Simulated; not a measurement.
# Layer-resolved density of states of two layers of 1T-BiTeBr

The density of states of two layers of 1T-BiTeBr, projected onto the atoms of each layer (PBE, 12 × 12 k-points in the plane). Symbols along the top name the layers, the dashed line is the valence edge. The brightest or darkest 1 % of values share one colour.

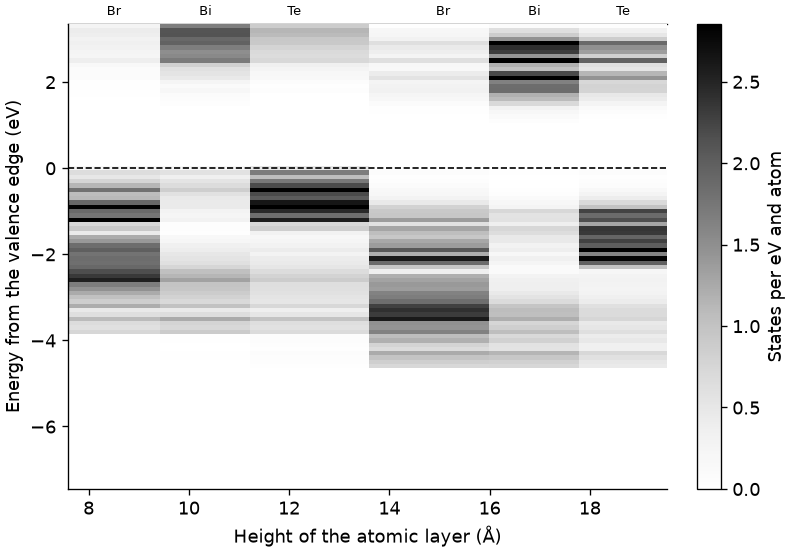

On this mesh of k-points the gap is 1.02 eV, and no layer has states in it. In the top 1 eV of the valence band the Te layer at 12.1 Å has the most states per atom (2.07 per eV), in the lowest 1 eV of the conduction band the Bi layer at 16.9 Å (0.82). Only some of the empty bands were computed, so the map stops below the last of them and may lack states near its top. Spin–orbit coupling is left out. Whether such a sheet can be made isn't tested here.

Measured cost: 98 s on 4 threads of Arm Neoverse N1, shared host (SCF, bands and DOS, PBE, BiTeBr, 6 atoms, k-mesh 12×12×1, cutoff 420 eV).
